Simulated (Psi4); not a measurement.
**BClH2O (SMILES OBCl): a chain of runs**

We compute a geometry optimisation (singlet BClH2O, B3LYP/6-31G*), then a single-point energy (doublet BClH2O+, UB3LYP/6-31G*), then a geometry optimisation (doublet BClH2O+, UB3LYP/6-31G*), then a single-point energy (singlet BClH2O, B3LYP/6-31G*) of BClH2O and its partners. 

The results are computed with Psi4 1.11.

## Step 1: The structure to begin with

BClH2O: 5 atoms, total charge 0, spin state singlet. As SMILES, `OBCl`. The coordinates come from a PBE0-D4/def2-TZVP relaxation. The run starts from this shape.

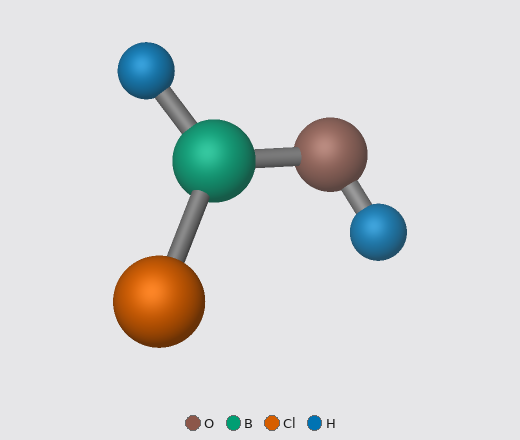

The structure, seen from a chosen angle (oxygen brown, boron teal, chlorine orange, hydrogen blue).

## Step 2: A structure relaxation at B3LYP/6-31G(d) (density fitting, Cartesian functions) (run 1)

Input file bclh2o.xyz:

```xyz
5
BClH2O
O     -0.863300    -0.618600    -0.002900
B      0.379000    -0.137200     0.137900
Cl     0.788600     1.496000    -0.395300
H     -1.477700     0.001200    -0.409700
H      1.223300    -0.815100     0.628600
```

Input file bclh2o.py:

```python
import psi4

psi4.set_memory('1600 MB')
psi4.set_num_threads(1)
psi4.set_output_file('bclh2o.out', False)

with open('bclh2o.xyz') as f:
    atoms = ''.join(f.readlines()[2:])
m = psi4.geometry('0 1\n' + atoms + 'symmetry c1')

e_tot, wfn = psi4.optimize('b3lyp/6-31G*', return_wfn=True)
print(f'b3lyp/6-31G* energy: {e_tot:.10f} Eh')
print(m.to_string(dtype='xyz', units='Angstrom'))
```

Started as:

```bash
$ python bclh2o.py
```

bclh2o.out:

```text
Psi4 1.11 release

gradient() will perform analytic gradient computation.

   => Loading Basis Set <=

    Name: 6-31G*
    Role: ORBITAL
    Keyword: BASIS

         ---------------------------------------------------------
                                   SCF
                              RKS Reference
                        1 Threads,   1525 MiB Core
         ---------------------------------------------------------

  ==> Geometry <==

    Molecular point group: c1
    Full point group: C1

    Geometry (in Angstrom), charge = 0, multiplicity = 1:

[... 146 lines left out ...]
                           Total Energy        Delta E     RMS |[F,P]|
[... 51 lines left out ...]
    Nuclear Repulsion Energy =             84.7216700969202918
[... 274 lines left out ...]
                           Total Energy        Delta E     RMS |[F,P]|
[... 30 lines left out ...]
    DFT Exchange-Correlation Energy =     -33.6117979370180322
[... 213 lines left out ...]
   @DF-RKS iter   2:  -561.56144851631223    5.75838e-07   3.76379e-05 DIIS
[... 29 lines left out ...]
    Total Energy =                       -561.5614502196752937
[... 213 lines left out ...]
   @DF-RKS iter   5:  -561.56144945613892   -7.38623e-10   2.02452e-07 DIIS
[... 85 lines left out ...]
    Weights Tolerance      =       1.00E-15
[... 184 lines left out ...]
    Final Occupation by Irrep:
[... 132 lines left out ...]
	  Convergence Criteria     1.00e-06 *    3.00e-04 *             o    1.20e-03 *             o
[... 4 lines left out ...]
Next Geometry in Ang
	Fragment 1 (Ang)

	    O  -1.1448722572  -1.2580110573   0.1903758084
	    B   0.1001177717  -0.7718935194   0.3299977196
	   Cl   0.5162823682   0.8785368432  -0.2082007374
	    H  -1.7615329042  -0.6300731818  -0.2202485008
	    H   0.9422282404  -1.4491849746   0.8199018892

    Final optimized geometry and variables:
    Molecular point group: c1
    Full point group: C1

    Geometry (in Angstrom), charge = 0, multiplicity = 1:

    O           -1.144961169284    -1.258044448066     0.190283030726
    B            0.099931127818    -0.772008081164     0.330661851904
    CL           0.515841268635     0.878405519233    -0.208411186984
    H           -1.761123604802    -0.629682242887    -0.220415367911
    H            0.942535596460    -1.449296637107     0.819707851310

[set-up sections that repeat, and orbital energies of the middle runs, are left out above]
```

The script printed:

```text
Optimizer: Optimization complete!
b3lyp/6-31G* energy: -561.5614510976 Eh
5
0 1 BClH2O
O                    -1.144961169284    -1.258044448066     0.190283030726
B                     0.099931127818    -0.772008081164     0.330661851904
Cl                    0.515841268635     0.878405519233    -0.208411186984
H                    -1.761123604802    -0.629682242887    -0.220415367911
H                     0.942535596460    -1.449296637107     0.819707851310
```

It took 11 s on 1 thread of Intel Xeon 6975P-C (Granite Rapids), shared host; peak memory 0.39 GiB.

The path in brief:

```
step  energy from the first frame kept (eV)  largest force (eV/Å)
   0                                 0.0000                0.4555
   1                                -0.0063                0.0809
   2                                -0.0064                0.0288
   3                                -0.0064                0.0312
   4                                -0.0065                0.0099
```

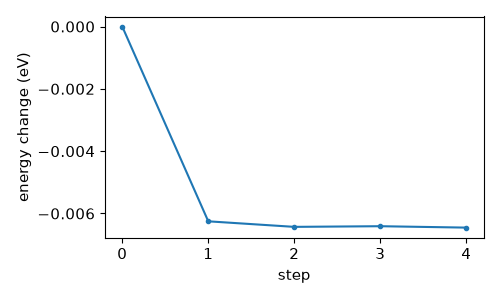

Energy along the run.

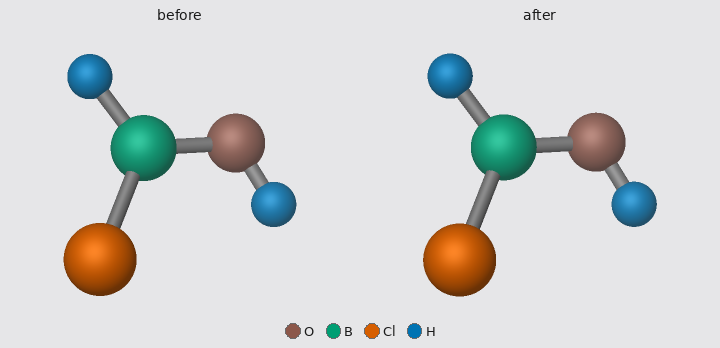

Before and after, at one scale.

After the run. Bond lengths: O1–B2 1.344 Å, B2–Cl3 1.785 Å, O1–H4 0.971 Å, B2–H5 1.187 Å. Angles: O1–B2–Cl3 121.2°, O1–B2–H5 119.6°, Cl3–B2–H5 119.1°, B2–O1–H4 113.4°.

## Step 3: The doublet cation: the energy at UB3LYP/6-31G(d) (density fitting, Cartesian functions) (run 2)

Input file bclh2o.inp:

```
memory 1600 mb

molecule m {
  1 2
  O     -0.868597    -0.631556     0.000706
  B      0.376295    -0.145520     0.141085
  Cl     0.792205     1.504894    -0.397988
  H     -1.484760    -0.003194    -0.409992
  H      1.218899    -0.822808     0.630131
  units angstrom
}

set basis 6-31G*
set reference uks

e_tot, wfn = energy('b3lyp', return_wfn=True)
```

Started as:

```bash
$ psi4 -n 1 bclh2o.inp bclh2o.out
```

bclh2o.out:

```text
Psi4 1.11 release

   => Loading Basis Set <=

    Name: 6-31G*
    Role: ORBITAL
    Keyword: BASIS

         ---------------------------------------------------------
                                   SCF
                              UKS Reference
                        1 Threads,   1525 MiB Core
         ---------------------------------------------------------

  ==> Geometry <==

    Molecular point group: c1
    Full point group: C1

    Geometry (in Angstrom), charge = 1, multiplicity = 2:

[... 91 lines left out ...]
    Weights Tolerance      =       1.00E-15
[... 57 lines left out ...]
   @DF-UKS iter   1:  -560.97039105942997    2.01944e-01   1.13750e-02 DIIS/ADIIS
[... 2 lines left out ...]
   @DF-UKS iter   4:  -561.11966573239636   -5.38654e-03   2.11824e-03 DIIS/ADIIS
[... 2 lines left out ...]
   @DF-UKS iter   7:  -561.12836218192001   -8.58975e-06   1.90961e-05 DIIS
[... 2 lines left out ...]
   @DF-UKS iter  10:  -561.12836297143008   -1.31204e-08   8.48351e-07 DIIS
[... 10 lines left out ...]
   @S^2 Expected:                7.500000000E-01
[... 2 lines left out ...]
   @S   Observed:                5.000000000E-01
[... 49 lines left out ...]
    Nuclear Repulsion Energy =             84.0965168209769303
[... 2 lines left out ...]
    DFT Exchange-Correlation Energy =     -33.3160949740322749
[... 2 lines left out ...]
    Total Energy =                       -561.1283629714300787
[... 1 line left out ...]
  UHF NO Occupations:
  HONO-2 :   14  A 1.9994109
  HONO-1 :   15  A 1.9992589
  HONO-0 :   16  A 1.0000000
  LUNO+0 :   17  A 0.0007411
  LUNO+1 :   18  A 0.0005891
  LUNO+2 :   19  A 0.0000752
  LUNO+3 :   20  A 0.0000612

Computation Completed

Properties will be evaluated at   0.000000,   0.000000,   0.000000 [a0]

Properties computed using the SCF density matrix

 Multipole Moments:

 ------------------------------------------------------------------------------------
     Multipole            Electronic (a.u.)      Nuclear  (a.u.)        Total (a.u.)
 ------------------------------------------------------------------------------------

 L = 1.  Multiply by 2.5417464519 to convert [e a0] to [Debye]
 Dipole X            :          1.3900560           -1.3404214            0.0496346
 Dipole Y            :          2.3268416           -2.0229157            0.3039259
 Dipole Z            :         -0.5438452            0.4381819           -0.1056633
 Magnitude           :                                                    0.3255753

 ------------------------------------------------------------------------------------

	total time  =          3 seconds =       0.05 minutes

    Psi4 run time: 0:00:02.93
```

Run time: 4.2 s. Hardware: 1 thread of Intel Xeon 6975P-C (Granite Rapids), shared host; peak memory 0.35 GiB.

## Step 4: The doublet cation: a geometry optimisation at UB3LYP/6-31G(d) (density fitting, Cartesian functions) (run 3)

Input file job.in:

```
memory 1.6 GB

molecule {
  1 2
  O
  B 1 r2
  Cl 2 r3 1 a3
  H 1 r4 2 a4 3 d4
  H 2 r5 1 a5 4 d5

  r2 = 1.343761
  r3 = 1.785342
  a3 = 121.2409
  r4 = 0.971169
  a4 = 113.4487
  d4 = -0.05563
  r5 = 1.186536
  a5 = 119.63578
  d5 = -179.94399
  symmetry c1
}

set {
  reference uks
}

result, w = opt("b3lyp/6-31G*", return_wfn=True)
print_variables()
```

Started as:

```bash
$ psi4 job.in job.out -n 1
```

job.out:

```text
Psi4 1.11 release

gradient() will perform analytic gradient computation.

   => Loading Basis Set <=

    Name: 6-31G*
    Role: ORBITAL
    Keyword: BASIS

         ---------------------------------------------------------
                                   SCF
                              UKS Reference
                        1 Threads,   1525 MiB Core
         ---------------------------------------------------------

  ==> Geometry <==

    Molecular point group: c1
    Full point group: C1

    Geometry (in Angstrom), charge = 1, multiplicity = 2:

[... 148 lines left out ...]
   @DF-UKS iter SAD:  -561.17233522669187   -5.61172e+02   0.00000e+00
[... 380 lines left out ...]
   @DF-UKS iter   3:  -561.13485938662461   -2.37880e-04   1.37155e-04 DIIS/ADIIS
[... 298 lines left out ...]
   @DF-UKS iter   8:  -561.14217930518646   -1.65912e-06   2.98135e-06 DIIS
[... 306 lines left out ...]
   @Spin Contamination Metric:   3.762146971E-03
[... 302 lines left out ...]
    Two-Electron Energy =                 318.1998580504780989
[... 393 lines left out ...]
	                                 ==> Convergence Check <==
[... 386 lines left out ...]
   @DF-UKS iter   4:  -561.14518336832862   -6.10460e-07   1.68449e-05 DIIS
[... 289 lines left out ...]
   @S^2 Observed:                7.538316975E-01
[... 314 lines left out ...]
 Dipole X            :         -0.0017790            0.0013736           -0.0004053
[... 464 lines left out ...]
  "SCF TOTAL ENERGY"            =>    -561.145188673722
[... 5 lines left out ...]
  Array Variable Map:
  ----------------------------------------------------------------------------
  "CURRENT DIPOLE"              =>      -0.000033755500 ... -0.608727020225 1 by 3
  "CURRENT GRADIENT"            =>      -0.000000127431 ... 0.000038554509 5 by 3
  "DFT TOTAL GRADIENT"          =>      -0.000000127431 ... 0.000038554509 5 by 3
  "SCF DIPOLE"                  =>      -0.000033755500 ... -0.608727020225 1 by 3
  "SCF TOTAL ENERGIES"          =>    -561.145298662916 ... -561.145188673722 1 by 11
  "SCF TOTAL GRADIENT"          =>      -0.000000127431 ... 0.000038554509 5 by 3

    Psi4 run time: 0:00:41.15

[set-up sections that repeat, and orbital energies of the middle runs, are left out above]
```

On the terminal:

```text
Optimizer: Optimization complete!
```

It took 43 s on 1 thread of Intel Xeon 6975P-C (Granite Rapids), shared host; peak memory 0.39 GiB.

Steps, from the record of the run:

```
step  energy from the first frame kept (eV)  largest force (eV/Å)
   0                                 0.0000                2.3278
   1                                -0.1884                2.6244
   2                                -0.3760                2.7867
   3                                -0.4385                0.5089
   4                                -0.4491                0.4485
   5                                -0.4548                0.2305
   6                                -0.4570                0.1046
   7                                -0.4577                0.0207
   8                                -0.4578                0.0168
   9                                -0.4578                0.0105
  10                                -0.4578                0.0035
```

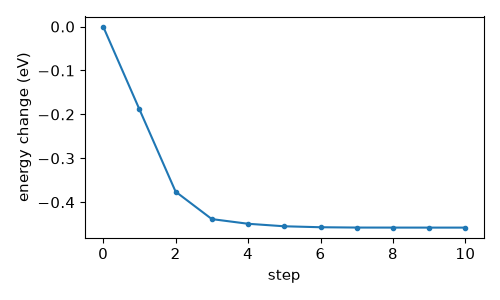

Energy along the run.

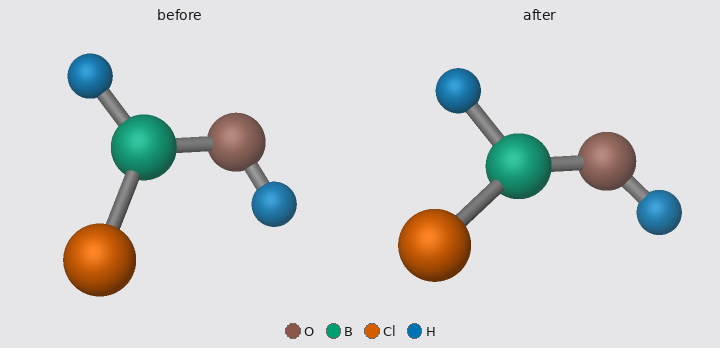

Before and after, at one scale.

After the run. Bond lengths: O1–B2 1.282 Å, B2–Cl3 1.750 Å, O1–H4 0.976 Å, B2–H5 1.285 Å. Angles: O1–B2–Cl3 143.9°, O1–B2–H5 121.6°, Cl3–B2–H5 94.4°, B2–O1–H4 129.7°.

## Step 5: A single-point energy at B3LYP/6-31G(d) (density fitting, Cartesian functions) (run 4)

Input file calc.py:

```python
import psi4

psi4.set_memory('1600 MB')
psi4.set_num_threads(1)
psi4.core.set_output_file('output.dat', False)

geom = psi4.geometry("""
O
B 1 1.282237
Cl 2 1.749778 1 143.92789
H 1 0.975508 2 129.66191 3 0.00271
H 2 1.284513 1 121.64251 4 -179.99417
units angstrom
""")

psi4.set_options({
    'basis': '6-31G*',
    'reference': 'rks',
})

energy_value, wavefunction = psi4.energy('b3lyp', molecule=geom, return_wfn=True)
print(f'b3lyp energy: {energy_value:.10f} Eh')
for k, v in sorted(psi4.core.scalar_variables().items()):
    print(f'{k:45s} {v:18.10f}')
```

Started as:

```bash
$ python calc.py
```

output.dat:

```text
=> Loading Basis Set <=

    Name: 6-31G*
    Role: ORBITAL
    Keyword: BASIS

         ---------------------------------------------------------
                                   SCF
                              RKS Reference
                        1 Threads,   1525 MiB Core
         ---------------------------------------------------------

  ==> Geometry <==

    Molecular point group: c1
    Full point group: C1

    Geometry (in Angstrom), charge = 0, multiplicity = 1:

[... 91 lines left out ...]
    Weights Tolerance      =       1.00E-15
[... 56 lines left out ...]
   @DF-RKS iter SAD:  -561.23752706996652   -5.61238e+02   0.00000e+00
[... 1 line left out ...]
   @DF-RKS iter   2:  -561.20475581811979    1.81187e-01   1.73645e-02 DIIS/ADIIS
[... 1 line left out ...]
   @DF-RKS iter   4:  -561.52759930675222   -4.96927e-03   3.13552e-04 DIIS/ADIIS
[... 1 line left out ...]
   @DF-RKS iter   6:  -561.52774492210301   -3.95547e-06   1.30894e-05 DIIS
[... 1 line left out ...]
   @DF-RKS iter   8:  -561.52774517378703   -3.29944e-08   7.66311e-07 DIIS
[... 28 lines left out ...]
    Final Occupation by Irrep:
[... 5 lines left out ...]
  @DF-RKS Final Energy:  -561.52774517378703

   => Energetics <=

    Nuclear Repulsion Energy =             83.5935166633940838
    One-Electron Energy =                -939.2886249628090809
    Two-Electron Energy =                 327.7865250398273247
    DFT Exchange-Correlation Energy =     -33.6191619141993101
    Empirical Dispersion Energy =           0.0000000000000000
    VV10 Nonlocal Energy =                  0.0000000000000000
    Total Energy =                       -561.5277451737870251

Computation Completed

Properties will be evaluated at   0.000000,   0.000000,   0.000000 [a0]

Properties computed using the SCF density matrix

 Multipole Moments:

 ------------------------------------------------------------------------------------
     Multipole            Electronic (a.u.)      Nuclear  (a.u.)        Total (a.u.)
 ------------------------------------------------------------------------------------

 L = 1.  Multiply by 2.5417464519 to convert [e a0] to [Debye]
 Dipole X            :          0.0000781           -0.0000891           -0.0000110
 Dipole Y            :         -1.7513013            1.2702524           -0.4810490
 Dipole Z            :          1.4694639           -2.4594849           -0.9900210
 Magnitude           :                                                    1.1007042

 ------------------------------------------------------------------------------------

	total time  =          2 seconds =       0.03 minutes
```

The script printed:

```text
b3lyp energy: -561.5277451738 Eh
CURRENT ENERGY                                   -561.5277451738
CURRENT REFERENCE ENERGY                         -561.5277451738
DD SOLVATION ENERGY                                 0.0000000000
DFT FUNCTIONAL TOTAL ENERGY                      -561.5277451738
DFT TOTAL ENERGY                                 -561.5277451738
DFT VV10 ENERGY                                     0.0000000000
DFT XC ENERGY                                     -33.6191619142
GRID ELECTRONS ALPHA                               15.9999968422
GRID ELECTRONS BETA                                15.9999968422
GRID ELECTRONS TOTAL                               31.9999936844
NUCLEAR REPULSION ENERGY                           83.5935166634
ONE-ELECTRON ENERGY                              -939.2886249628
PCM POLARIZATION ENERGY                             0.0000000000
PE ENERGY                                           0.0000000000
SCF ITERATION ENERGY                             -561.5277451738
SCF ITERATIONS                                      8.0000000000
SCF TOTAL ENERGY                                 -561.5277451738
TWO-ELECTRON ENERGY                               327.7865250398
XC GRID RADIAL POINTS                              75.0000000000
XC GRID SPHERICAL POINTS                          302.0000000000
XC GRID TOTAL POINTS                           106966.0000000000
```

Run time: 2.8 s. Hardware: 1 thread of Intel Xeon 6975P-C (Granite Rapids), shared host; peak memory 0.35 GiB.

## Step 6: Summary of results

```
                                                               quantity          value
                           run 1, B3LYP/6-31G*: total energy at the end  -561.56145 Eh
                                     run 1, B3LYP/6-31G*: dipole moment         1.33 D
                                       run 1, B3LYP/6-31G*: HOMO energy       -8.72 eV
                                       run 1, B3LYP/6-31G*: LUMO energy       -0.27 eV
                                     run 1, B3LYP/6-31G*: HOMO–LUMO gap        8.45 eV
                                    doublet cation, run 2: total energy  -561.12836 Eh
              doublet cation, run 2: HOMO energy (highest over α and β)      -16.63 eV
               doublet cation, run 2: LUMO energy (lowest over α and β)      -14.80 eV
                                            doublet cation, run 2: ⟨S²⟩          0.753
                         doublet cation, run 3: total energy at the end  -561.14519 Eh
              doublet cation, run 3: HOMO energy (highest over α and β)      -16.54 eV
               doublet cation, run 3: LUMO energy (lowest over α and β)      -13.34 eV
                                            doublet cation, run 3: ⟨S²⟩          0.754
                                      run 4, B3LYP/6-31G*: total energy  -561.52775 Eh
                                     run 4, B3LYP/6-31G*: dipole moment         2.80 D
                                       run 4, B3LYP/6-31G*: HOMO energy       -7.46 eV
                                       run 4, B3LYP/6-31G*: LUMO energy        0.18 eV
                                     run 4, B3LYP/6-31G*: HOMO–LUMO gap        7.64 eV
adiabatic ionisation energy (to the doublet cation, no zero-point term)      11.327 eV
```

The adiabatic ionisation energy (to the doublet cation, no zero-point term) is 11.33 eV (1093 kJ/mol). The optimisation (run 1, B3LYP/6-31G*) took 5 steps and changed the energy by -0.006 eV. The optimisation (doublet cation, run 3) took 11 steps and changed the energy by -0.458 eV.
